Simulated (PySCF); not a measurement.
## What a change does: excited-state calculation on GeCl₄

System: GeCl₄.
Method of run 1: TDDFT HF/def2-SVPD, vertical, gas phase, core orbitals frozen in the response (PySCF 2.14.0).

The geometry comes from this level: PBE0-D3(BJ)/def2-SVP. Text and figures count atoms from 1; the logs count them from 0 in places.

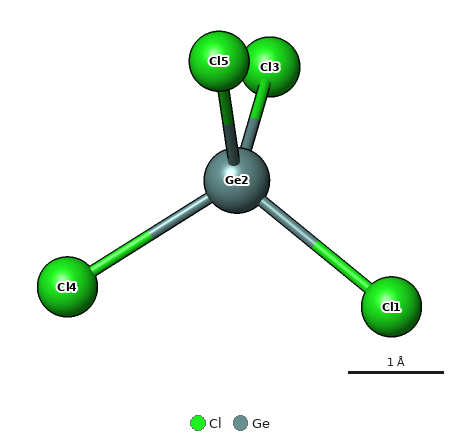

Fig. 1: The structure (ball-and-stick view, seen at a tilt; atoms are numbered from 1 in the order of the input). Sticks mark near contacts. Bond lengths as drawn: Cl–Ge 2.12 Å.

**Input, run 1**
```
{"job": {"kind": "uv", "xc": "HF", "basis": "def2-SVPD", "ip": true}, "charge": 0, "multiplicity": 1}
Cl    -0.938388    -1.600596    -1.031088
Ge     0.004037     0.002765    -0.006749
Cl     2.095995    -0.348593     0.111281
Cl    -0.343647     1.812040    -1.062057
Cl    -0.800758     0.140095     1.954253
```

The first line tells a small driver script what to run in PySCF; the rest is the geometry in Å.

Hardware: 1 CPU thread, shared host.

**Output (run 1)**
```
final grid: 60024 points
cycle   1  E = -3912.6218695448  dE = -6.560e-02  |g| = 5.966e-01  |ddm| = 2.863e+00
cycle   2  E = -3912.6839682883  dE = -6.210e-02  |g| = 4.379e-01  |ddm| = 1.285e+00
cycle   3  E = -3912.7254851360  dE = -4.152e-02  |g| = 3.590e-02  |ddm| = 4.835e-01
cycle   4  E = -3912.7260693022  dE = -5.842e-04  |g| = 1.481e-02  |ddm| = 8.768e-02
cycle   5  E = -3912.7261629174  dE = -9.362e-05  |g| = 2.940e-03  |ddm| = 2.879e-02
cycle   6  E = -3912.7261693052  dE = -6.388e-06  |g| = 6.509e-04  |ddm| = 6.246e-03
cycle   7  E = -3912.7261696388  dE = -3.336e-07  |g| = 1.228e-04  |ddm| = 1.721e-03
cycle   8  E = -3912.7261696488  dE = -1.002e-08  |g| = 2.455e-05  |ddm| = 3.411e-04
cycle   9  E = -3912.7261696491  dE = -3.038e-10  |g| = 3.001e-06  |ddm| = 6.824e-05
converged SCF energy = -3912.7261696491

Static polarisability (au): isotropic 76.479, principal 76.263 76.528 76.644

Singlet excitations
state   eV       nm        f      main configurations
  1   7.7431    160.1   0.00001   H->L 0.45, H-2->L 0.14, H->L+1 0.14
  2   7.7462    160.1   0.00001   H-1->L 0.41, H-1->L+1 0.12, H-2->L 0.11
  3   7.7481    160.0   0.00000   H-2->L 0.36, H-1->L 0.18, H-2->L+1 0.11
  4   8.3520    148.4   0.14543   H-3->L 0.53, H-3->L+1 0.17
  5   8.3591    148.3   0.14694   H-4->L 0.48, H-4->L+1 0.15
  6   8.3613    148.3   0.14785   H-5->L 0.48, H-5->L+1 0.15
  7   8.4275    147.1   0.00034   H-6->L 0.54, H-6->L+1 0.16
  8   8.4358    147.0   0.00052   H-7->L 0.53, H-7->L+1 0.16
  9  10.1345    122.3   0.07860   H-10->L 0.16
 10  10.1368    122.3   0.07787   H-9->L 0.21, H-10->L 0.09

Triplet excitations (Tamm-Dancoff, eV): 7.0911 7.0947 7.0968 7.3322
Vertical ionisation energy (delta-SCF) = 11.9911 eV
```

The input of run 2 differs as follows (lines with − go, lines with + come):
```diff
-"xc": "HF"
+"xc": "LDA"
```

How does run 2 compare with run 1?

The total energies belong to different methods, so their difference says nothing on which is more stable or more accurate. The HOMO goes from −13.15 to −8.44 eV. The LUMO goes from 1.02 to −3.81 eV. The lowest excitation goes from 7.74 to 4.79 eV. The strongest computed line goes from 8.36 to 5.51 eV (the strongest in each run, whichever transition that is). The method changes from HF to LDA. Exact exchange removes part of the self-interaction error of semilocal functionals, which pushes filled and empty levels apart. The SCF takes 11 iterations against 9.

**Output (run 2)**
```
coarse grid: 32680 points
cycle   1  E = -3908.0059558528  dE = -6.433e-02  |g| = 7.758e-01  |ddm| = 3.110e+00
cycle   2  E = -3907.7324575296  dE =  2.735e-01  |g| = 1.406e+00  |ddm| = 2.281e+00
cycle   3  E = -3908.0916746096  dE = -3.592e-01  |g| = 1.696e-01  |ddm| = 1.673e+00
cycle   4  E = -3908.0997439919  dE = -8.069e-03  |g| = 3.735e-02  |ddm| = 2.278e-01
cycle   5  E = -3908.1001759347  dE = -4.319e-04  |g| = 1.350e-03  |ddm| = 5.049e-02
cycle   6  E = -3908.1001764394  dE = -5.047e-07  |g| = 5.294e-04  |ddm| = 2.830e-03
final grid: 60024 points
cycle   7  E = -3908.1001395045  dE =  3.216e-08  |g| = 7.356e-04  |ddm| = 2.152e-03
cycle   8  E = -3908.1001391962  dE =  3.083e-07  |g| = 1.317e-03  |ddm| = 2.656e-03
cycle   9  E = -3908.1001396433  dE = -4.471e-07  |g| = 2.058e-04  |ddm| = 1.742e-03
cycle  10  E = -3908.1001396517  dE = -8.476e-09  |g| = 1.308e-05  |ddm| = 2.231e-04
cycle  11  E = -3908.1001396518  dE = -4.002e-11  |g| = 4.458e-06  |ddm| = 2.458e-05
converged SCF energy = -3908.1001396518

Static polarisability (au): isotropic 87.505, principal 87.236 87.567 87.712

Singlet excitations
state   eV       nm        f      main configurations
  1   4.7859    259.1   0.00000   H->L 0.99
  2   4.7906    258.8   0.00000   H-1->L 0.99
  3   4.7938    258.6   0.00000   H-2->L 0.99
  4   5.5004    225.4   0.03782   H-3->L 0.94
  5   5.5051    225.2   0.03816   H-4->L 0.87, H-5->L 0.09
  6   5.5062    225.2   0.03831   H-5->L 0.87, H-4->L 0.08
  7   5.5318    224.1   0.00012   H-6->L 0.99
  8   5.5443    223.6   0.00007   H-7->L 0.99
  9   7.2705    170.5   0.00000   H->L+1 0.44, H-2->L+2 0.11, H-1->L+1 0.10
 10   7.3473    168.7   0.00021   H->L+2 0.40, H-1->L+1 0.30, H-2->L+1 0.21

Triplet excitations (Tamm-Dancoff, eV): 4.5293 4.5341 4.5369 5.0832
Vertical ionisation energy (delta-SCF) = 11.2967 eV
Vertical electron affinity (delta-SCF) = 1.2324 eV
```

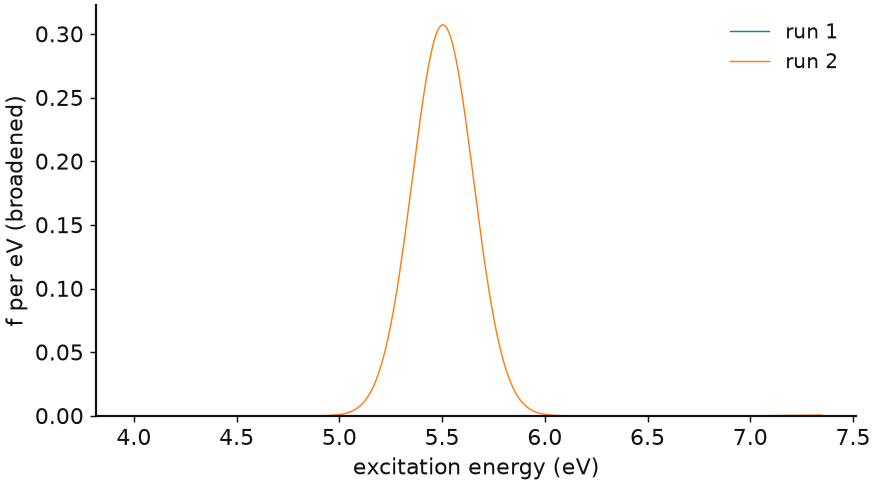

Fig. 2: Absorption of the two runs from their computed states, each broadened by a Gaussian of 0.35 eV full width; the range ends where the shorter list of states ends.

**The two runs side by side**

| quantity | run 1 | run 2 |
| --- | --- | --- |
| outcome | converged | converged |
| total energy (hartree) | −3912.726170 | −3908.100140 |
| HOMO (eV) | −13.15 | −8.44 |
| LUMO (eV) | 1.02 | −3.81 |
| dipole moment (D) | 0.01 | 0.01 |
| lowest excitation (eV) | 7.74 | 4.79 |
| SCF iterations | 9 | 11 |
| strongest computed line (eV) | 8.36 | 5.51 |
| basis functions | 146 | 146 |
| wall time (shared host) | 21 s | 47 s |

For both runs: Spin–orbit coupling is left out, which matters for the heavy atoms.
